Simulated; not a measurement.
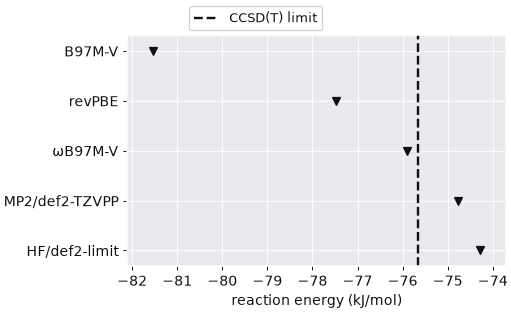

Electronic reaction energy of InNH₂F₂ ([NH2][In]([F])[F]) + CH₄S (CS) → CH₃F₂InS (C[S][In]([F])[F]) + NH₃ (N) (SMILES in brackets) at several levels (functionals in def2-TZVPP unless a basis is named), isolated molecules at PBE0-D4 triple-zeta geometries, minima by their frequencies, no zero-point or thermal terms. The line is frozen-core CCSD(T) at the basis limit (MP2 extrapolated from triple and quadruple zeta, plus CCSD(T) less MP2 in a smaller set). No dispersion term is added to revPBE. The distance of MP2/def2-TZVPP to the limit includes basis error. Core potentials past Kr.

**Which level comes closest to the line (CCSD(T) limit), and which misses most?**

Closest ωB97M-V (−75.9 kJ/mol), against −75.7 kJ/mol; farthest B97M-V (−81.5 kJ/mol).

**Give the values.**

| level | kJ/mol | less CCSD(T) limit |
| --- | --- | --- |
| B97M-V | −81.5 | −5.9 |
| revPBE | −77.5 | −1.8 |
| ωB97M-V | −75.9 | −0.2 |
| MP2/def2-TZVPP | −74.8 | 0.9 |
| HF/def2-limit | −74.3 | 1.4 |
| CCSD(T) limit | −75.7 | 0.0 |

Known limits of this run: outer-core shells are correlated without core-valence functions, which makes the correlated values less sure; spin-orbit coupling is left out, and with In it can shift these values; one conformer of each flexible molecule.
